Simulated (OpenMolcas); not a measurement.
Single-point calculation, with input and output: C2HF3 (charge +1) (part 2 of 2)

The same run, continued: C2HF3, charge +1, multiplicity 2; PBE0/def2-SVPD, UKS (OpenMolcas 26.06). The geometry is that of the parent species in another charge or spin state. The geometry comes from this level: PBE0-D4/def2-TZVP.

Geometry of the input (Å):
```
F  -0.8860  -0.7756  1.3119
C  -0.3533  0.1816  0.5536
C  0.3427  -0.1213  -0.5266
F  0.5778  -1.3341  -0.9553
F  0.8855  0.7870  -1.3031
H  -0.5246  1.1984  0.8734
```

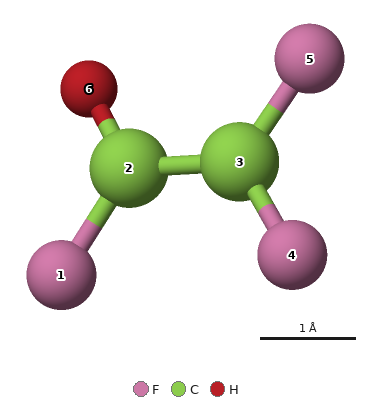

The structure (ball-and-stick view, seen at an oblique angle; atoms are numbered from 1 in the order of the input).

### Output, continued
```
  10  -375.272227563  -885.035852326   335.789690089  -6.40E-03*   1.09E-02*   4.48E-03*    7.18E-02   1.92E+02   c2DIIS       3.
  11  -375.272336821  -884.867891233   335.621619738  -1.09E-04*   3.87E-02*   2.59E-03*    4.22E-02   1.92E+02   QNRc2DIIS    3.
  12  -375.272149274  -885.076225555   335.830141607   1.88E-04*   2.41E-02*   4.46E-03*    6.25E-02   1.92E+02   QNRc2DIIS    3.
  13  -375.272433545  -884.960912045   335.714543826  -2.84E-04*   2.23E-03*   5.12E-04*    3.90E-02   1.92E+02   QNRc2DIIS    3.
  14  -375.272435142  -884.955010954   335.708641138  -1.60E-06*   8.69E-04*   5.51E-05*    3.83E-03   1.92E+02   QNRc2DIIS    3.
  15  -375.272435159  -884.952526245   335.706156412  -1.70E-08*   4.98E-04*   6.65E-05*    1.58E-03   1.92E+02   QNRc2DIIS    3.
  16  -375.272435221  -884.952921460   335.706551565  -6.25E-08*   1.58E-04*   1.51E-05*    8.00E-04   1.92E+02   QNRc2DIIS    3.
  17  -375.272435225  -884.954355223   335.707985324  -3.63E-09*   6.37E-05*   5.96E-06*    3.06E-04   1.92E+02   QNRc2DIIS    3.
  18  -375.272435226  -884.953838481   335.707468581  -1.53E-09*   1.71E-05*   2.90E-06*    1.16E-04   1.92E+02   QNRc2DIIS    3.
  19  -375.272435226  -884.953806432   335.707436532  -1.03E-10*   5.18E-06    4.16E-07*    2.61E-05   1.92E+02   QNRc2DIIS    3.
  20  -375.272435226  -884.953819088   335.707449188  -5.12E-12    1.69E-06    9.14E-08     8.74E-06   1.92E+02   QNRc2DIIS    3.

       Convergence after  20 Iterations
--

 *****************************************************************************************************************************
 *                                             SCF/KS-DFT Program, Final results                                             *
 *                                                       Final Results                                                       *
 *****************************************************************************************************************************

::    Total KS-DFT energy                            -375.2724352264
      One-electron energy                            -884.9538190883
      Two-electron energy                             335.7074491877
      Nuclear repulsion energy                        173.9739346742
      Kinetic energy (interpolated)                   372.7207098150
      Virial theorem                                    1.0068462131
      Total spin, S(S+1)                                0.7520071784
      Total spin, S                                     0.5010030861
      Max non-diagonal density matrix element           0.0000007098
      Max non-diagonal Fock matrix element              0.0000000572

      All orbitals with orbital energies smaller than  E(LUMO)+0.5 are printed

++    Molecular orbitals:
      -------------------

      Title: UKS-DFT orbitals (alpha)

      Molecular orbitals for symmetry species 1: a

          Orbital            1         2         3         4         5         6         7         8         9        10
          Energy          -25.1402  -25.1376  -25.1283  -10.7695  -10.6878   -1.6244   -1.5698   -1.5574   -1.1624   -0.9682
          Occ. No.          1.0000    1.0000    1.0000    1.0000    1.0000    1.0000    1.0000    1.0000    1.0000    1.0000

          Orbital           11        12        13        14        15        16        17        18        19        20
          Energy           -0.9188   -0.9079   -0.8745   -0.8414   -0.8046   -0.7788   -0.7747   -0.7452   -0.7180   -0.6176
          Occ. No.          1.0000    1.0000    1.0000    1.0000    1.0000    1.0000    1.0000    1.0000    1.0000    1.0000

          Orbital           21        22        23        24        25        26        27        28        29        30
          Energy           -0.3115   -0.2361   -0.1855   -0.1365   -0.0971   -0.0771   -0.0666   -0.0469   -0.0387   -0.0204
          Occ. No.          0.0000    0.0000    0.0000    0.0000    0.0000    0.0000    0.0000    0.0000    0.0000    0.0000

          Orbital           31        32        33        34        35        36        37        38        39        40
          Energy           -0.0187   -0.0100    0.0275    0.0323    0.0582    0.0611    0.0789    0.1158    0.1185    0.1208
          Occ. No.          0.0000    0.0000    0.0000    0.0000    0.0000    0.0000    0.0000    0.0000    0.0000    0.0000

          Orbital           41        42        43
          Energy            0.1407    0.1498    0.1614
          Occ. No.          0.0000    0.0000    0.0000

--

      All orbitals with orbital energies smaller than  E(LUMO)+0.5 are printed

++    Molecular orbitals:
      -------------------

      Title: UKS-DFT orbitals (beta)

      Molecular orbitals for symmetry species 1: a

          Orbital            1         2         3         4         5         6         7         8         9        10
          Energy          -25.1367  -25.1344  -25.1230  -10.7640  -10.6794   -1.6171   -1.5593   -1.5496   -1.1315   -0.9605
          Occ. No.          1.0000    1.0000    1.0000    1.0000    1.0000    1.0000    1.0000    1.0000    1.0000    1.0000

          Orbital           11        12        13        14        15        16        17        18        19        20
          Energy           -0.9137   -0.9012   -0.8410   -0.8363   -0.7743   -0.7670   -0.7504   -0.7422   -0.7120   -0.4801
          Occ. No.          1.0000    1.0000    1.0000    1.0000    1.0000    1.0000    1.0000    1.0000    1.0000    0.0000

          Orbital           21        22        23        24        25        26        27        28        29        30
          Energy           -0.2513   -0.2268   -0.1759   -0.1304   -0.0894   -0.0696   -0.0586   -0.0431   -0.0367   -0.0175
          Occ. No.          0.0000    0.0000    0.0000    0.0000    0.0000    0.0000    0.0000    0.0000    0.0000    0.0000

          Orbital           31        32
          Energy           -0.0137   -0.0051
          Occ. No.          0.0000    0.0000

--

++    Molecular charges:
      ------------------

      Mulliken charges per centre and basis function type
      ---------------------------------------------------

                            F1                      F4                      F5                      C2                      C3                      H6
                     alpha        beta       alpha        beta       alpha        beta       alpha        beta       alpha        beta       alpha        beta
      1s           2.0389      2.0275      2.0424      2.0401      2.0295      2.0196      1.6005      1.5716      1.3285      1.3357      0.4188      0.4708
      2px          0.9304      0.8471      0.9534      0.9012      0.9178      0.8631      0.5128      0.2123      0.4514      0.2521     -0.0120     -0.0068
      2pz          0.8933      0.8598      0.9431      0.9215      0.8751      0.8532      0.4283      0.3024      0.3750      0.2868     -0.0071     -0.0074
      2py          0.8560      0.8577      0.7572      0.7619      0.8637      0.8650      0.3966      0.3784      0.2732      0.2653      0.0124      0.0142
      3d2+         0.0052      0.0062      0.0020      0.0021      0.0022      0.0031      0.0035      0.0014      0.0109      0.0057      0.0000      0.0000
      3d1+         0.0030      0.0041      0.0016      0.0020      0.0032      0.0045      0.0025      0.0022      0.0028      0.0016      0.0000      0.0000
      3d0          0.0045      0.0066      0.0014      0.0023      0.0029      0.0051      0.0040     -0.0025      0.0118     -0.0016      0.0000      0.0000
      3d1-         0.0022      0.0037      0.0034      0.0054      0.0017      0.0025      0.0230      0.0216      0.0069      0.0047      0.0000      0.0000
      3d2-         0.0019      0.0041      0.0034      0.0063      0.0022      0.0032      0.0119      0.0101      0.0027      0.0026      0.0000      0.0000
      Total        4.7354      4.6168      4.7078      4.6428      4.6983      4.6193      2.9832      2.4975      2.4632      2.1529      0.4123      0.4708
      Total              9.3522                  9.3506                  9.3175                  5.4806                  4.6161                  0.8830

      Charge           -0.3522                 -0.3506                 -0.3175                  0.5194                  1.3839                  0.1170

      Total electronic charge=   39.000000

      Total            charge=    1.000000
--

++    Molecular orbitals:
      -------------------

      Title: Natural orbitals

      Molecular orbitals for symmetry species 1: a

          Orbital            1         2         3         4         5         6         7         8         9        10
          Energy          -25.1272  -25.1222  -25.1015  -10.6964  -10.6218   -0.7651   -0.8375   -1.4523   -1.2153   -1.1527
          Occ. No.          2.0000    2.0000    2.0000    2.0000    2.0000    2.0000    2.0000    2.0000    2.0000    2.0000

          Orbital           11        12        13        14        15        16        17        18        19        20
          Energy           -1.3849   -1.0092   -1.1885   -0.8971   -0.7671   -0.8224   -0.9834   -0.8154   -1.0400   -0.5491
          Occ. No.          2.0000    2.0000    2.0000    2.0000    1.9999    1.9999    1.9999    1.9997    1.9996    1.0000

          Orbital           21        22        23        24        25        26        27        28        29        30
          Energy            0.2994    0.3483    0.3335    0.4213    0.5063    0.0041    0.9251    0.5229    1.3980    0.8508
          Occ. No.          0.0004    0.0003    0.0001    0.0001    0.0001    0.0000    0.0000    0.0000    0.0000    0.0000

          Orbital           31        32        33        34        35        36        37        38        39        40
          Energy            1.2157    1.8888    0.6301    0.8121    1.3292    1.6644    1.5636    1.4041    1.4817   -0.2425
          Occ. No.          0.0000    0.0000    0.0000    0.0000    0.0000    0.0000    0.0000    0.0000    0.0000    0.0000

          Orbital           41        42        43        44        45        46        47        48        49        50
          Energy            0.1001    0.1713    0.4954    0.2292    0.5316    0.3122    0.4264    0.3579    0.2664    0.2191
          Occ. No.          0.0000    0.0000    0.0000    0.0000    0.0000    0.0000    0.0000    0.0000    0.0000    0.0000

          Orbital           51        52        53        54        55        56        57        58        59        60
          Energy            1.1799    0.0855    0.2513    0.3333    0.1490    0.3015    0.3758    0.6406    1.0887    1.5212
          Occ. No.          0.0000    0.0000    0.0000    0.0000    0.0000    0.0000    0.0000    0.0000    0.0000    0.0000

          Orbital           61        62        63        64        65        66        67        68        69        70
          Energy            0.6470    0.9827    0.6884    0.8534    0.7488    1.5237    0.7320    0.9233    1.6305    1.0238
          Occ. No.          0.0000    0.0000    0.0000    0.0000    0.0000    0.0000    0.0000    0.0000    0.0000    0.0000

          Orbital           71        72        73        74        75        76        77        78        79        80
          Energy            0.5187    0.9857    0.4987    3.0807    0.4174    0.3998    0.9055    2.3532    0.3413    1.5310
          Occ. No.          0.0000    0.0000    0.0000    0.0000    0.0000    0.0000    0.0000    0.0000    0.0000    0.0000

          Orbital           81        82        83        84        85        86        87        88        89        90
          Energy            0.5487    2.8330    0.4433    2.2522    0.5688    2.9573    2.9434    1.6739    2.9997    0.5354
          Occ. No.          0.0000    0.0000    0.0000    0.0000    0.0000    0.0000    0.0000    0.0000    0.0000    0.0000

          Orbital           91        92        93        94        95        96        97        98        99       100
          Energy            0.6113    3.5797    2.0796    0.4977    3.3563    1.9341    0.3585    3.1936    3.1361    3.0290
          Occ. No.          0.0000    0.0000    0.0000    0.0000    0.0000    0.0000    0.0000    0.0000    0.0000    0.0000

          Orbital          101
          Energy            1.5993
          Occ. No.          0.0000

--

++    Molecular properties:
      ---------------------

      Charge (e):
                      =    1.0000
      Dipole Moment (debye):
      Origin of the operator (angstrom)=    0.1257   -0.2829   -0.2046
                   X= -7.1907E-01               Y=  2.2909E+00               Z=  1.2295E+00           Total=  2.6976E+00
      Center of Charge (angstrom)
                     X=   -0.02395602               Y=    0.19405833               Z=    0.05137110
      Quadrupole Moment (debye*angstrom):
      Origin of the operator (angstrom)=    0.1257   -0.2829   -0.2046
                  XX= -2.1691E+01              XY= -1.1990E+00              XZ= -1.6107E+00              YY= -2.0287E+01
                  YZ=  1.9692E+00              ZZ= -2.0128E+01
      In traceless form (debye*angstrom)
                  XX= -1.4830E+00              XY= -1.7986E+00              XZ= -2.4160E+00              YY=  6.2199E-01
                  YZ=  2.9539E+00              ZZ=  8.6102E-01
--

--- Stop Module: scf /rc=_RC_ALL_IS_WELL_ ---
--- Module scf spent 1 minute 15 seconds ---

.##################.
.# Happy landing! #.
.##################.

    Timing: Wall=81.39 User=73.05 System=8.32
```

### Summary

- outcome: converged
- total energy: −375.272435 hartree
- basis functions: 117
- ⟨S²⟩: 0.752
- wall time: 82 s
- peak memory: 0.72 GiB

Hardware used: one thread of Arm Neoverse V1. The host was shared with other jobs.
